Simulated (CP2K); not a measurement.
# Acetaldoxime: bond lengths and angles

Acetaldoxime (C₂H₅NO), its geometry optimised with PBE in CP2K. Hydrogen atoms carry no label.

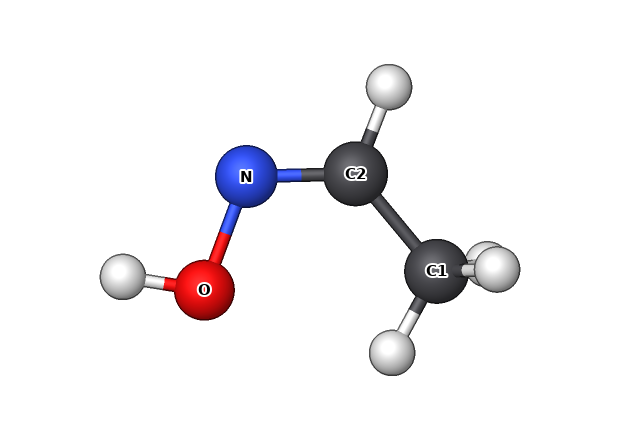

All atoms other than hydrogen lie in one plane, to within 0.01 Å. Among the bonds without hydrogen the shortest is a C–N bond with 1.285 Å, the longest a C–C bond with 1.496 Å.

```
 bond  length (Å)
C1–C2       1.496
 C2–N       1.285
  N–O       1.426
```

| angle | degrees |
| --- | --- |
| C1–C2–N | 128.4 |
| C2–N–O | 111.6 |

The run (CP2K, relaxation, PBE, C2H5NO, 9 atoms, basis TZV2P-MOLOPT) took 2.8 min on 2 threads of Arm Neoverse V1, shared host.
